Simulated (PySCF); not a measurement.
# SiH2ClF: frequency calculation

System: SiH2ClF.
Method: RKS PBE0-D4/def2-TZVP, density fitting (PySCF 2.14.0).

The geometry comes from this level: PBE0-D4/def2-TZVP.

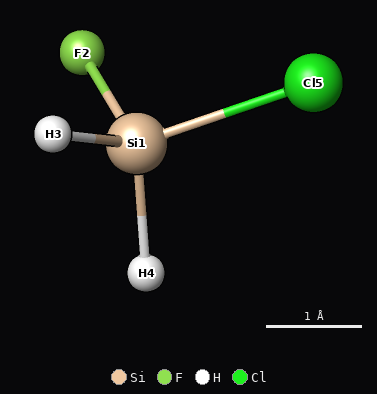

**Figure 1.** The structure as given in the input (ball-and-stick view, seen at a tilt; atoms are numbered from 1 in the order of the input). Bond lengths as drawn: Cl–Si 2.04 Å, F–Si 1.59 Å and H–Si 1.48 Å.

Input file:
```python
import json, numpy as np
from pyscf import gto, scf, dft, mp, cc
EV, BOHR = 27.211386245988, 0.529177210903
mol = gto.M(atom="""
Si -0.985062 -0.391794 -0.005523
F -0.163379 0.406180 1.096100
H -0.422045 -0.066882 -1.329808
H -0.927764 -1.828308 0.325097
Cl -2.925735 0.219763 0.052271
""", basis="def2-tzvp", charge=0, spin=0, max_memory=7225, verbose=0)
def mean_field(mol, dm=None):
    mf = dft.RKS(mol, xc="pbe0").density_fit()
    mf.conv_tol = 1e-9; mf.grids.level = 4
    mf.kernel(dm0=dm)
    if not mf.converged: mf = mf.newton().run(mf.mo_coeff, mf.mo_occ)
    assert mf.converged
    return mf
def d4(mol):
    from pyscf.dispersion.dftd4 import DFTD4Dispersion
    real = gto.M(atom=[(mol.atom_pure_symbol(i), mol.atom_coord(i)) for i in range(5)], unit='B', charge=mol.charge, spin=None, basis='def2-svp', verbose=0)
    r = DFTD4Dispersion(real, xc="pbe0", atm=True).get_dispersion(grad=True); return r["energy"], r["gradient"]
def energy_and_gradient(mol, dm=None):
    mf = mean_field(mol, dm); e, g = d4(mol)
    return mf, (mf.e_tot + e) * EV, (mf.nuc_grad_method().kernel()[:5] + g) * EV / BOHR
out = {}
from pyscf.hessian import thermo
mf = mean_field(mol); n = mol.natm; h = mf.Hessian().kernel(); x0 = mol.atom_coords()
for i in range(n):
    for a in range(3):
        g = []
        for s in (1, -1):
            x = x0.copy(); x[i, a] += s * 0.005; g.append(d4(mol.set_geom_(x, unit='B', inplace=False))[1])
        h[i, :, a, :] += (g[0] - g[1]) / 0.01
for i in range(n): h[i, i] -= h[i].sum(0)  # translational sum rule: the analytic Hessian lacks the grid's response
w = thermo.harmonic_analysis(mol, h, imaginary_freq=False)['freq_wavenumber']; r = w[w > 0] * 1.239842e-4; T = [298.15, 498.15, 698.15, 898.15]
print("Vibrations: " + " ".join(f"{a:.2f}" for a in w) + f" cm⁻¹, zero-point energy {r.sum() / 2:.6f} eV")
A = [r.sum() / 2 + 8.617333e-5 * t * np.log(1 - np.exp(-r / 8.617333e-5 / t)).sum() for t in T]
out.update(energy=(mf.e_tot + d4(mol)[0]) * EV, converged=True, hessian=(h.transpose(0, 2, 1, 3).reshape(3 * n, -1) * EV / BOHR**2).round(5).tolist(), temperatures=T, free_energy=A)
out['s2'] = mf.spin_square()[0]; out['nelec'] = mol.nelec
print(f"Total energy {out['energy']:.6f} eV, <S^2> {out['s2']:.4f}")
json.dump(out, open("out.json", "w"), default=float)
```

Command:
```bash
OMP_NUM_THREADS=4 python run.py
```

What the program printed:
```
Vibrations: 247.65 565.68 640.27 728.19 884.20 923.99 966.25 2272.57 2285.65 cm⁻¹, zero-point energy 0.589820 eV
Total energy -23144.626995 eV, <S^2> 0.0000
```

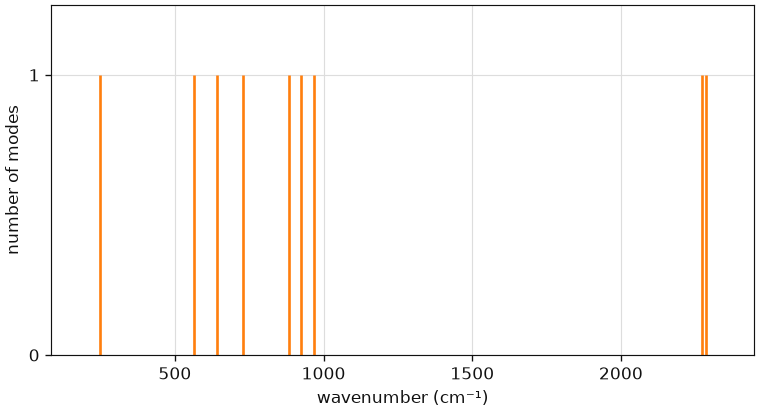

**Figure 2.** Harmonic vibrational wavenumbers from the force constants; neighbouring modes closer than 9 cm⁻¹ are counted in one stick. 9 modes from 248 to 2286 cm⁻¹, none imaginary.

Summary:

```tsv
quantity	value
outcome	converged
total energy	−23144.6270 eV
hardware	4 threads of Arm Neoverse V1, 23 GiB of memory available, shared host
wall time	57 s (CPU time 3.3 min)
peak memory	1.6 GiB
```
